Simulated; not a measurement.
# Ca3ScB3: a trial structure relaxed, part 2 of 3

The task: take a trial cell of Ca3ScB3 to zero force and stress.

DFT PBE, scalar-relativistic, plane waves, PAW. Earlier steps stand in the parts before.

### Step 3. Rough relaxation on the coarse mesh

input.yaml reads:

```yaml
crystal:
  lattice:
    - [4.91954861, 0.0, 0.0]
    - [0.0, 4.91954861, 0.0]
    - [0.0, 0.0, 4.91954861]
  atoms:
    - { symbol: Ca, position: [0.5, 0.5, 0.0] }
    - { symbol: Ca, position: [0.0, 0.5, 0.5] }
    - { symbol: Ca, position: [0.5, 0.0, 0.5] }
    - { symbol: Sc, position: [0.5, 0.5, 0.5] }
    - { symbol: B, position: [0.5, 0.0, 0.0] }
    - { symbol: B, position: [0.0, 0.5, 0.0] }
    - { symbol: B, position: [0.0, 0.0, 0.5] }
basis:
  ecutwfc: 420
kpoints:
  mp_grid: { grid: [4, 4, 4] }
hamiltonian:
  xc: pbe
scf:
  occupations: { method: gaussian, width: 0.1 }
  lower_state_search: "off"
output:
  forces: true
  stress: true
  eigenvalues: true
relax:
  adjacent_minimum: "off"
  f_tol: 0.04
  max_steps: 70
  cell: { stress_tol: 0.4 }
```

On the command line:

```console
> dft run input.yaml --threads 1 --pin off --max-ram 2048MiB --backend cpu --events-out ev --progress --plain --runs-dir out
```

Output:

```text
Warning: RAYON_NUM_THREADS=1 ignored (pool sized by the plan → 1); use --threads N
Engine: dft, x86_64-unknown-linux-gnu
Pseudopotentials: kind: paw
Pseudopotential: Ca, paw, valence charge 10, recommended cutoff 420 eV (normal), Ca.paw
Pseudopotential: Sc, paw, valence charge 11, recommended cutoff 420 eV (normal), Sc.paw
Pseudopotential: B, paw, valence charge 3, recommended cutoff 420 eV (normal), B.paw
Functional definition: PBE
  parameter kappa = 0.804
  parameter beta = 0.06672455060314922
  exchange = pbe_x(kappa = kappa, mu = beta*pi^2/3)
  correlation = pbe_c(beta = beta)
Crystal: 7 atoms, lattice volume = 119.063 Å³
Basis set: ecut = 420 eV, 2325 PW (Γ), exchange–correlation on 72×72×72 points (8 copies of the dense FFT grid, shifted against one another)
Bands: 32, of which v1, the nominal top of the filled ones, is band 25 counted from 1 (24 counted from 0)
Symmetry: 48 space group operations
Space group: Pm-3m (ITA 221), of the structure as read, at distance tolerance 4.9e-5 Å
k-points: 10 of 64
Non-local potential: Ca, projectors of the file, l = 0: 3, l = 1: 2, l = 2: 2
Non-local potential: Sc, projectors of the file, l = 0: 3, l = 1: 2, l = 2: 3, l = 3: 1
Non-local potential: B, projectors of the file, l = 0: 2, l = 1: 2, l = 2: 1
PAW form: soft (Blöchl's): semilocal exchange-correlation on the pseudo side does not see the compensation charge
PAW one-centre angular grid: Ca, 110 points (default); XC on 64 Gauss nodes
PAW one-centre angular grid: Sc, 590 points (default); XC on 64 Gauss nodes
PAW one-centre angular grid: B, 110 points (default); XC on 64 Gauss nodes
Initial density: superposition of atomic densities (neutral atoms: chi_scale 0, normalization atom), corrected by the library's trained network
Initial wavefunctions: pseudopotential atomic-orbital guess
Functional: x = pbe(κ = 0.804, μ = 0.2195149727645171), c = pbe(β = 0.06672455060314922)
SCF iter   1: F=—  HF=-8038.432205 eV  |F-HF|=—  |Δ(HF+E_count)|=         —  Δρ=9.25e-3  dr2=1.81e-1  ethr=1.77e-3  ⟨swp⟩=5.5  Hψ=1392  notcnv=0
preconditioner: auto → Kerker (q_TF=auto, 2.361 Å⁻¹)  [metal: Δε(μ)=0.076 eV  Ē_g=3.615 eV  σ=0.100 eV  W_gap=0.38  n_scr=26 (ndim 8)  ℏωp=14.4 eV  f_vac=0.003  D(μ)=5.64/eV (n_scr^D=56)]
SCF iter   2: F=—  HF=-8038.425660 eV  |F-HF|=—  |Δ(HF+E_count)|=   6.54e-3  Δρ=5.23e-3  dr2=5.22e-2  ethr=3.61e-4  ⟨swp⟩=1.2  Hψ=403  notcnv=0
SCF iter   3: F=—  HF=-8038.424707 eV  |F-HF|=—  |Δ(HF+E_count)|=   9.53e-4  Δρ=6.93e-4  dr2=6.81e-4  ethr=1.04e-4  ⟨swp⟩=1.8  Hψ=345  notcnv=0
SCF iter   4: F=—  HF=-8038.424899 eV  |F-HF|=—  |Δ(HF+E_count)|=   1.92e-4  Δρ=2.17e-4  dr2=6.34e-5  ethr=1.36e-6  ⟨swp⟩=2.0  Hψ=524  notcnv=0
SCF iter   5: F=—  HF=-8038.424711 eV  |F-HF|=—  |Δ(HF+E_count)|=   1.88e-4  Δρ=5.84e-5  dr2=5.71e-6  ethr=1.27e-7  ⟨swp⟩=2.0  Hψ=551  notcnv=0  defer=4
SCF iter   6: F=—  HF=-8038.424714 eV  |F-HF|=—  |Δ(HF+E_count)|=   2.77e-6  Δρ=1.67e-5  dr2=6.04e-7  ethr=1.14e-8  ⟨swp⟩=2.0  Hψ=401  notcnv=0  defer=4
SCF iter   7: F=-8038.424715 eV  HF=-8038.424715 eV  |F-HF|=7.59e-8  |Δ(HF+E_count)|=   6.97e-7  Δρ=5.04e-6  dr2=5.31e-8  ethr=2.00e-10  ⟨swp⟩=8.1  Hψ=1372  notcnv=0
SCF 1 converged in 7 iterations: F = -8038.424715 eV  dr2 = 5.31e-8
relax step   1: F+E_penalty+E_count = -8038.42471482 eV  Δ(F+E_penalty+E_count) = +0.000e0 eV  max|allowed force component| = 3.359e-29 eV/Å  Δτ_max = 0.0000 Å  P = +19.532 GPa  Ω = 119.063 Å³  (7 SCF iters, dr2 threshold 1.00e-7 eV, accepted)
Crystal: 7 atoms, lattice volume = 137.338 Å³
Basis set: ecut = 420 eV, 2721 PW (Γ), exchange–correlation on 72×72×72 points (8 copies of the dense FFT grid, shifted against one another)
Initial density: handed on by an earlier stage of this run
Initial wavefunctions: those handed on with the density
SCF iter   1: F=—  HF=-8040.217870 eV  |F-HF|=—  |Δ(HF+E_count)|=         —  Δρ=1.72e-2  dr2=1.60e0  ethr=3.10e-3  ⟨swp⟩=5.8  Hψ=1149  notcnv=0
preconditioner: auto → LDOS  [insulator: Δε(μ)=0.125 eV  Ē_g=3.578 eV  σ=0.100 eV  W_gap=0.62  n_scr=26 (ndim 8)  ℏωp=13.4 eV  f_vac=0.022  D(μ)=6.59/eV (n_scr^D=56)  ε∞_Penn≈15.1  β→1.0]
SCF iter   2: F=—  HF=-8040.075334 eV  |F-HF|=—  |Δ(HF+E_count)|=   1.43e-1  Δρ=8.39e-3  dr2=2.04e-1  ethr=3.10e-3  ⟨swp⟩=2.0  Hψ=458  notcnv=0  defer=5
SCF iter   3: F=—  HF=-8040.071201 eV  |F-HF|=—  |Δ(HF+E_count)|=   4.13e-3  Δρ=1.89e-3  dr2=1.18e-2  ethr=4.07e-4  ⟨swp⟩=2.3  Hψ=453  notcnv=0  defer=6
SCF iter   4: F=—  HF=-8040.070755 eV  |F-HF|=—  |Δ(HF+E_count)|=   4.46e-4  Δρ=5.45e-4  dr2=4.72e-4  ethr=2.36e-5  ⟨swp⟩=1.9  Hψ=362  notcnv=0  defer=6
SCF iter   5: F=—  HF=-8040.070578 eV  |F-HF|=—  |Δ(HF+E_count)|=   1.77e-4  Δρ=1.12e-4  dr2=4.08e-5  ethr=9.44e-7  ⟨swp⟩=2.0  Hψ=562  notcnv=0  defer=6
SCF iter   6: F=—  HF=-8040.070574 eV  |F-HF|=—  |Δ(HF+E_count)|=   4.04e-6  Δρ=5.03e-5  dr2=6.60e-6  ethr=8.15e-8  ⟨swp⟩=2.1  Hψ=378  notcnv=0  defer=6
SCF iter   7: F=-8040.070574 eV  HF=-8040.070574 eV  |F-HF|=1.43e-7  |Δ(HF+E_count)|=   3.43e-7  Δρ=9.53e-6  dr2=1.84e-7  ethr=1.40e-9  ⟨swp⟩=5.3  Hψ=1267  notcnv=0
the search or the solves at the SCF's close seem to have found levels that the self-consistency loop had missed (the run counts 1). By its estimate they hold under 1e-12 electrons; where the run keeps them, the occupations were computed again with them
SCF 2 converged in 7 iterations: F = -8040.070574 eV  dr2 = 1.84e-7
relax step   2: F+E_penalty+E_count = -8040.07057385 eV  Δ(F+E_penalty+E_count) = -1.646e0 eV  max|allowed force component| = 1.291e-29 eV/Å  Δτ_max = 0.0000 Å  P = +10.159 GPa  Ω = 137.338 Å³  energy of the carried Pulay correction = -5.102e-3 eV  (7 SCF iters, dr2 threshold 7.00e-7 eV, accepted)
Crystal: 7 atoms, lattice volume = 157.394 Å³
Basis set: ecut = 420 eV, 3071 PW (Γ), exchange–correlation on 72×72×72 points (8 copies of the dense FFT grid, shifted against one another)
iter 1 solved again at ethr=2.63e-3 eV; its pass at ethr=3.10e-3 eV (dr2=1.31e0 eV) is discarded
SCF iter   1: F=—  HF=-8041.027066 eV  |F-HF|=—  |Δ(HF+E_count)|=         —  Δρ=1.41e-2  dr2=1.32e0  ethr=2.63e-3  ⟨swp⟩=1.0  Hψ=1570  notcnv=0
preconditioner: auto → LDOS  [metal: Δε(μ)=0.027 eV  Ē_g=3.401 eV  σ=0.100 eV  W_gap=0.15  n_scr=26 (ndim 8)  ℏωp=12.6 eV  f_vac=0.026  D(μ)=8.95/eV (n_scr^D=80)  β→1.0]
SCF iter   2: F=—  HF=-8040.912953 eV  |F-HF|=—  |Δ(HF+E_count)|=   1.14e-1  Δρ=8.18e-3  dr2=1.87e-1  ethr=2.63e-3  ⟨swp⟩=2.1  Hψ=450  notcnv=0  defer=1
SCF iter   3: F=—  HF=-8040.908159 eV  |F-HF|=—  |Δ(HF+E_count)|=   4.79e-3  Δρ=2.40e-3  dr2=2.34e-2  ethr=3.74e-4  ⟨swp⟩=2.1  Hψ=436  notcnv=0  defer=1
SCF iter   4: F=—  HF=-8040.906912 eV  |F-HF|=—  |Δ(HF+E_count)|=   1.25e-3  Δρ=9.08e-4  dr2=1.93e-3  ethr=4.68e-5  ⟨swp⟩=2.0  Hψ=394  notcnv=0  defer=2
SCF iter   5: F=—  HF=-8040.906628 eV  |F-HF|=—  |Δ(HF+E_count)|=   2.85e-4  Δρ=3.06e-4  dr2=3.17e-4  ethr=3.86e-6  ⟨swp⟩=2.2  Hψ=436  notcnv=0  defer=2
SCF iter   6: F=—  HF=-8040.906513 eV  |F-HF|=—  |Δ(HF+E_count)|=   1.14e-4  Δρ=1.11e-4  dr2=3.25e-5  ethr=6.33e-7  ⟨swp⟩=2.0  Hψ=383  notcnv=0  defer=2
SCF iter   7: F=—  HF=-8040.906511 eV  |F-HF|=—  |Δ(HF+E_count)|=   2.58e-6  Δρ=1.76e-5  dr2=9.25e-7  ethr=6.50e-8  ⟨swp⟩=2.2  Hψ=430  notcnv=0  defer=2
SCF iter   8: F=-8040.906511 eV  HF=-8040.906511 eV  |F-HF|=4.18e-8  |Δ(HF+E_count)|=   1.01e-8  Δρ=6.21e-6  dr2=7.13e-8  ethr=1.40e-9  ⟨swp⟩=6.3  Hψ=1341  notcnv=0
SCF 3 converged in 8 iterations: F = -8040.906511 eV  dr2 = 7.13e-8
relax step   3: F+E_penalty+E_count = -8040.90651067 eV  Δ(F+E_penalty+E_count) = -8.359e-1 eV  max|allowed force component| = 1.179e-29 eV/Å  Δτ_max = 0.0000 Å  P = +3.878 GPa  Ω = 157.394 Å³  energy of the carried Pulay correction = -9.931e-3 eV  (8 SCF iters, dr2 threshold 7.00e-7 eV, accepted)
Crystal: 7 atoms, lattice volume = 172.943 Å³
Basis set: ecut = 420 eV, 3407 PW (Γ), exchange–correlation on 72×72×72 points (8 copies of the dense FFT grid, shifted against one another)
iter 1 solved again at ethr=1.06e-3 eV; its pass at ethr=3.10e-3 eV (dr2=5.32e-1 eV) is discarded
SCF iter   1: F=—  HF=-8041.179998 eV  |F-HF|=—  |Δ(HF+E_count)|=         —  Δρ=8.61e-3  dr2=5.29e-1  ethr=1.06e-3  ⟨swp⟩=1.0  Hψ=1578  notcnv=0
preconditioner: auto → LDOS  [metal: Δε(μ)=0.041 eV  Ē_g=3.236 eV  σ=0.100 eV  W_gap=0.23  n_scr=26 (ndim 8)  ℏωp=12.0 eV  f_vac=0.027  D(μ)=6.61/eV (n_scr^D=56)  β→1.0]
SCF iter   2: F=—  HF=-8041.150475 eV  |F-HF|=—  |Δ(HF+E_count)|=   2.95e-2  Δρ=8.86e-3  dr2=3.41e-1  ethr=1.06e-3  ⟨swp⟩=2.7  Hψ=488  notcnv=0  defer=1
SCF iter   3: F=—  HF=-8041.130671 eV  |F-HF|=—  |Δ(HF+E_count)|=   1.98e-2  Δρ=1.57e-3  dr2=1.25e-2  ethr=6.83e-4  ⟨swp⟩=2.2  Hψ=428  notcnv=0  defer=2
SCF iter   4: F=—  HF=-8041.129854 eV  |F-HF|=—  |Δ(HF+E_count)|=   8.16e-4  Δρ=4.46e-4  dr2=6.65e-4  ethr=2.50e-5  ⟨swp⟩=1.6  Hψ=355  notcnv=0  defer=2
SCF iter   5: F=—  HF=-8041.130155 eV  |F-HF|=—  |Δ(HF+E_count)|=   3.01e-4  Δρ=1.17e-4  dr2=5.84e-5  ethr=1.33e-6  ⟨swp⟩=2.0  Hψ=357  notcnv=0  defer=2
SCF iter   6: F=—  HF=-8041.130153 eV  |F-HF|=—  |Δ(HF+E_count)|=   2.04e-6  Δρ=2.70e-5  dr2=1.92e-6  ethr=1.17e-7  ⟨swp⟩=2.0  Hψ=362  notcnv=0  defer=2
SCF iter   7: F=-8041.130153 eV  HF=-8041.130154 eV  |F-HF|=5.76e-8  |Δ(HF+E_count)|=   1.48e-7  Δρ=5.52e-6  dr2=8.12e-8  ethr=1.40e-9  ⟨swp⟩=7.0  Hψ=1480  notcnv=0
SCF 4 converged in 7 iterations: F = -8041.130153 eV  dr2 = 8.12e-8
relax step   4: F+E_penalty+E_count = -8041.13015346 eV  Δ(F+E_penalty+E_count) = -2.236e-1 eV  max|allowed force component| = 1.028e-29 eV/Å  Δτ_max = 0.0000 Å  P = +0.931 GPa  Ω = 172.943 Å³  energy of the carried Pulay correction = -1.323e-2 eV  (7 SCF iters, dr2 threshold 7.00e-7 eV, accepted)
Crystal: 7 atoms, lattice volume = 179.795 Å³
Basis set: ecut = 420 eV, 3431 PW (Γ), exchange–correlation on 72×72×72 points (8 copies of the dense FFT grid, shifted against one another)
iter 1 solved again at ethr=1.72e-4 eV; its pass at ethr=3.10e-3 eV (dr2=8.62e-2 eV) is discarded
SCF iter   1: F=—  HF=-8041.151139 eV  |F-HF|=—  |Δ(HF+E_count)|=         —  Δρ=3.22e-3  dr2=7.98e-2  ethr=1.72e-4  ⟨swp⟩=1.0  Hψ=1518  notcnv=0
preconditioner: auto → LDOS  [metal: Δε(μ)=0.093 eV  Ē_g=3.156 eV  σ=0.100 eV  W_gap=0.42  n_scr=26 (ndim 8)  ℏωp=11.7 eV  f_vac=0.026  D(μ)=5.76/eV (n_scr^D=32)  β→1.0]
SCF iter   2: F=—  HF=-8041.148259 eV  |F-HF|=—  |Δ(HF+E_count)|=   2.88e-3  Δρ=3.82e-3  dr2=6.98e-2  ethr=1.60e-4  ⟨swp⟩=2.0  Hψ=476  notcnv=0  defer=1
SCF iter   3: F=—  HF=-8041.143823 eV  |F-HF|=—  |Δ(HF+E_count)|=   4.44e-3  Δρ=6.65e-4  dr2=2.18e-3  ethr=1.40e-4  ⟨swp⟩=2.0  Hψ=402  notcnv=0  defer=1
SCF iter   4: F=—  HF=-8041.143660 eV  |F-HF|=—  |Δ(HF+E_count)|=   1.62e-4  Δρ=1.42e-4  dr2=6.64e-5  ethr=4.36e-6  ⟨swp⟩=1.8  Hψ=346  notcnv=0  defer=1
SCF iter   5: F=—  HF=-8041.144241 eV  |F-HF|=—  |Δ(HF+E_count)|=   5.81e-4  Δρ=3.23e-5  dr2=3.95e-6  ethr=1.33e-7  ⟨swp⟩=2.3  Hψ=417  notcnv=0  defer=1
SCF iter   6: F=-8041.144242 eV  HF=-8041.144242 eV  |F-HF|=1.27e-7  |Δ(HF+E_count)|=   1.96e-7  Δρ=8.21e-6  dr2=1.84e-7  ethr=1.40e-9  ⟨swp⟩=6.6  Hψ=1460  notcnv=0
SCF 5 converged in 6 iterations: F = -8041.144242 eV  dr2 = 1.84e-7
relax step   5: F+E_penalty+E_count = -8041.14424154 eV  Δ(F+E_penalty+E_count) = -1.409e-2 eV  max|allowed force component| = 8.587e-29 eV/Å  Δτ_max = 0.0000 Å  P = -0.187 GPa  Ω = 179.795 Å³  energy of the carried Pulay correction = -1.458e-2 eV  (6 SCF iters, dr2 threshold 7.00e-7 eV, accepted)
Basis set: ecut = 420 eV, 3431 PW (Γ), exchange–correlation on 80×80×80 points (8 copies of the dense FFT grid, shifted against one another)
Initial wavefunctions: pseudopotential atomic-orbital guess (no wavefunctions were taken with the density)
iter 1 solved again at ethr=1.11e-5 eV; its pass at ethr=3.10e-3 eV (dr2=5.53e-3 eV) is discarded
SCF iter   1: F=—  HF=-8041.222783 eV  |F-HF|=—  |Δ(HF+E_count)|=         —  Δρ=7.05e-4  dr2=6.92e-4  ethr=1.11e-5  ⟨swp⟩=2.3  Hψ=1933  notcnv=0
preconditioner: auto → LDOS  [metal: Δε(μ)=0.062 eV  Ē_g=3.144 eV  σ=0.100 eV  W_gap=0.33  n_scr=26 (ndim 8)  ℏωp=11.7 eV  f_vac=0.025  D(μ)=6.05/eV (n_scr^D=32)  β→1.0]
SCF iter   2: F=—  HF=-8041.223509 eV  |F-HF|=—  |Δ(HF+E_count)|=   7.26e-4  Δρ=1.47e-4  dr2=5.62e-5  ethr=1.38e-6  ⟨swp⟩=3.0  Hψ=623  notcnv=0
SCF iter   3: F=—  HF=-8041.223366 eV  |F-HF|=—  |Δ(HF+E_count)|=   1.43e-4  Δρ=2.87e-5  dr2=2.84e-6  ethr=1.12e-7  ⟨swp⟩=3.0  Hψ=608  notcnv=0
SCF iter   4: F=—  HF=-8041.223363 eV  |F-HF|=—  |Δ(HF+E_count)|=   3.62e-6  Δρ=1.08e-5  dr2=2.55e-7  ethr=5.67e-9  ⟨swp⟩=2.1  Hψ=381  notcnv=0
SCF iter   5: F=—  HF=-8041.223362 eV  |F-HF|=—  |Δ(HF+E_count)|=   2.44e-8  Δρ=2.27e-6  dr2=2.27e-8  ethr=5.09e-10  ⟨swp⟩=2.0  Hψ=553  notcnv=0
SCF iter   6: F=—  HF=-8041.223362 eV  |F-HF|=—  |Δ(HF+E_count)|=   4.19e-9  Δρ=1.15e-6  dr2=4.97e-9  ethr=8.96e-12  ⟨swp⟩=4.2  Hψ=1007  notcnv=0
SCF iter   7: F=-8041.223362 eV  HF=-8041.223362 eV  |F-HF|=6.73e-11  |Δ(HF+E_count)|=   1.20e-9  Δρ=2.63e-7  dr2=2.52e-10  ethr=8.96e-12  ⟨swp⟩=3.9  Hψ=920  notcnv=0
SCF 6 converged in 7 iterations: F = -8041.223362 eV  dr2 = 2.52e-10
relax step   6: F+E_penalty+E_count = -8041.22336248 eV  Δ(F+E_penalty+E_count) = -7.912e-2 eV  max|allowed force component| = 6.476e-29 eV/Å  Δτ_max = 0.0000 Å  P = +0.336 GPa  Ω = 179.795 Å³  stress off target by 3.36e-1 GPa  SCF on the basis re-selected at this cell (its energy is not comparable with the rows above)  (7 SCF iters)
basis re-selected at this cell: Δ(F+E_penalty+E_count) = -7.912e-2 eV, ΔP = +0.523 GPa vs the last step (what re-selecting the basis moved, of the pressure what is left beyond the Pulay correction that the steps carried, after the strain that the cell walked since its last selection, with what the two solves' SCF thresholds leave and, on support functions, any second-order correction that the steps lacked; it is no measure of the basis error at this ecutwfc). The dense FFT grid was sized anew with the basis: this SCF ran on 40×40×40 points, the steps before it on 36×36×36, so part of this shift can come from that change (see relax.cell in the input reference). This SCF's stress stands 3.36e-1 GPa from its target on what of the cell is left free (relax.cell.stress_tol is 4.00e-1 GPa) and its largest allowed force component is 6.48e-29 eV/Å (relax.f_tol is 4.00e-2 eV/Å): within both
SCF converged after 7 iterations
Free energy (F): -8041.223362 eV
Harris-Foulkes:  -8041.223362 eV  (|F-HF|=6.73e-11)
Internal energy: -8041.193085 eV  (E = F + TS)
E sigma→0 (E₀):  -8041.208224 eV
Entropy (-TS):   -0.030277 eV (-4.325 meV/atom)
Fermi energy:    4.799915 eV
--- Per-component energies (eV) ---
  E_band       = -702.236183
  E_kinetic    = 1206.973544
  E_local      = -4112.478309  (includes V_loc(G=0)·N_el)
  E_nonlocal   = 325.838645
  E_hartree    = 1468.349984
  E_xc         = -598.461211
  E_vxc        = -738.649273  (∫ρ·V_xc dr)
  E_paw        = -3767.861875  (= ΣΔE_a)
  E_vpaw       = -320.621248  (= ΣTr[D̂ρ^β])
  E_aug_tail   = -0.000011  (compensation charges beyond the density's cutoff)
  E_ewald      = -2563.553852
  E_smearing   = -0.030277  (= −TS)
  E_closure    = 0.000000  (closes the sum)
  Σ components = -8041.223362   (vs F -8041.223362, Δ=0.00e0)
--- Forces (eV/Å), atoms counted from 1 ---
  atom   1  Ca     0.00000000     0.00000000     0.00000000
  atom   2  Ca     0.00000000     0.00000000    -0.00000000
  atom   3  Ca     0.00000000     0.00000000    -0.00000000
  atom   4  Sc    -0.00000000    -0.00000000     0.00000000
  atom   5  B      0.00000000    -0.00000000     0.00000000
  atom   6  B     -0.00000000    -0.00000000    -0.00000000
  atom   7  B     -0.00000000     0.00000000     0.00000000
  max |Σ_I F_I| component: 7.68e-29 eV/Å
--- Stress (GPa, compression-positive) ---
        0.335720      -0.000000      -0.000000
       -0.000000       0.335720      -0.000000
       -0.000000      -0.000000       0.335720
  P = ⅓ Tr σ = 0.3357 GPa (3.357 kbar)
--- Band table (eV; the first three rows and the last of 10) ---
  k-point 0: bands = ["-44.9918", "-35.6099", "-35.6004", "-35.6004", "-23.7508", "-23.7508", "-23.7508", "-16.8772", "-16.8772", "-16.8772", "-16.5619", "-16.5619", "-16.5619", "-16.5543", "-16.5543", "-16.5543", "-1.6297", "-0.1833", "-0.1833", "3.4213", "4.0287", "4.0287", "4.0287", "4.4467", "4.4467", "4.4467", "4.8959", "4.8959", "5.7052", "5.7052", "5.7052", "6.7506"]
  k-point 1: bands = ["-44.9918", "-35.6091", "-35.6024", "-35.6004", "-23.7506", "-23.7506", "-23.7370", "-16.9051", "-16.8760", "-16.8760", "-16.5654", "-16.5619", "-16.5619", "-16.5562", "-16.5562", "-16.5551", "-1.4088", "-0.3632", "-0.0561", "3.0889", "3.8976", "3.8976", "4.4805", "4.5222", "4.6472", "4.6472", "4.6739", "5.2084", "5.3503", "5.9512", "5.9512", "6.3485"]
  k-point 2: bands = ["-44.9917", "-35.6068", "-35.6060", "-35.6004", "-23.7505", "-23.7505", "-23.7232", "-16.9335", "-16.8749", "-16.8749", "-16.5686", "-16.5620", "-16.5620", "-16.5580", "-16.5580", "-16.5559", "-0.9297", "-0.8090", "0.0868", "2.8766", "3.8161", "3.8161", "4.3033", "4.5156", "4.8109", "4.8109", "4.8704", "5.2270", "5.8386", "5.9726", "5.9726", "6.4656"]
  k-point 9: bands = ["-44.9913", "-35.6059", "-35.6059", "-35.6059", "-23.7227", "-23.7227", "-23.7227", "-16.9987", "-16.9000", "-16.9000", "-16.6084", "-16.6084", "-16.6084", "-16.5182", "-16.5182", "-16.5182", "-0.1626", "-0.1626", "-0.1626", "2.9331", "2.9331", "2.9331", "3.4714", "4.5027", "4.8996", "4.8996", "4.8996", "5.8120", "5.8120", "5.8120", "6.1637", "6.1637"]
--- Relaxed structure (5 steps of the walk, 5 accepted, 1 SCFs on fresh bases) ---
  F+E_penalty+E_count = -8041.22336248 eV   max|allowed force component| = 6.476e-29 eV/Å   (the final SCF, on the basis selected at the relaxed cell)
  cell:  # Å, volume = 179.7952 Å³
    - [5.64407354334296, -2.8407466679711725e-33, 2.0543252740130515e-33]
    - [-4.381490623480961e-33, 5.64407354334296, -5.135813185032629e-34]
    - [1.0271626370065257e-33, -5.135813185032629e-34, 5.64407354334296]
  atoms:
    - { symbol: Ca, position: [0.49999999999999994, 0.49999999999999994, -7.079619164092208e-47] }
    - { symbol: Ca, position: [2.4309329591230538e-46, 0.49999999999999994, 0.49999999999999994] }
    - { symbol: Ca, position: [0.49999999999999994, -1.1703502112551706e-46, 0.49999999999999994] }
    - { symbol: Sc, position: [0.49999999999999994, 0.49999999999999994, 0.49999999999999994] }
    - { symbol: B, position: [0.49999999999999994, 8.398895824993716e-47, 1.8196182146307668e-47] }
    - { symbol: B, position: [-1.4967482376516296e-47, 0.49999999999999994, 3.0100676165058307e-47] }
    - { symbol: B, position: [-1.1001099546739477e-46, 3.502390876104813e-47, 0.49999999999999994] }
```

Run time: 24 s. Hardware: 1 thread of Intel Xeon Platinum 8375C at 2.90GHz (Ice Lake), shared host; peak memory 0.49 GiB.

Relaxation path:

```
step  E - E(step 1) (eV/cell)  largest force component (eV/Å)  pressure (GPa)  volume (Å³)
   1                   0.0000                          0.0000           19.53       119.06
   2                  -1.6459                          0.0000           10.16       137.34
   3                  -2.4818                          0.0000            3.88       157.39
   4                  -2.7054                          0.0000            0.93       172.94
   5                  -2.7195                          0.0000           -0.19       179.80
   6                  -2.7986                          0.0000            0.34       179.80
```

Step 1 is the start. Step 6 repeats the geometry before it on a plane-wave basis chosen anew for that cell, so its energy need not be comparable with the rows above.

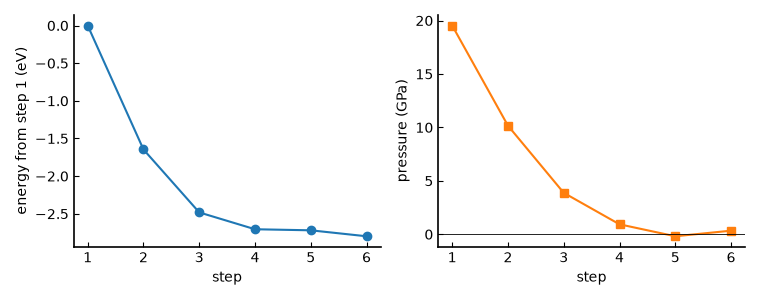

Energy and pressure along the relaxation.

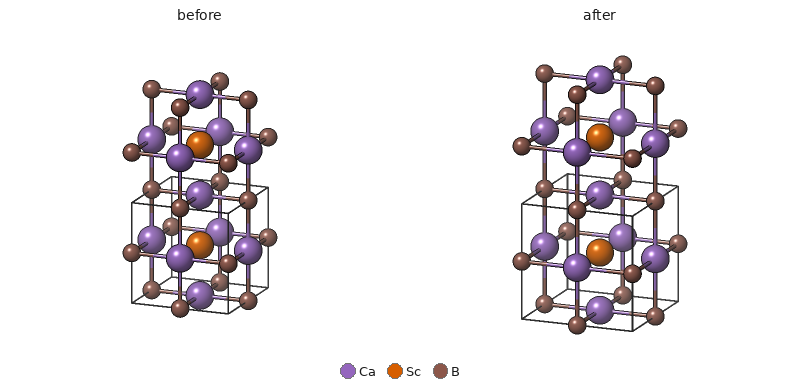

The structure before (left) and after (right) the relaxation, drawn at the same scale.

|  | before | after | change |
| --- | --- | --- | --- |
| a (Å) | 4.920 | 5.644 | +14.7 % |
| b (Å) | 4.920 | 5.644 | +14.7 % |
| c (Å) | 4.920 | 5.644 | +14.7 % |
| volume (Å³/atom) | 17.01 | 25.69 | +51.0 % |
| shortest distance (Å) | 2.460 | 2.822 | +14.7 % |
| space group (0.01 Å) | Pm-3m | Pm-3m | same |

The run keeps the 48 symmetry operations of the start, so it could not have lowered the symmetry.

(Continued in part 3 of 3.)
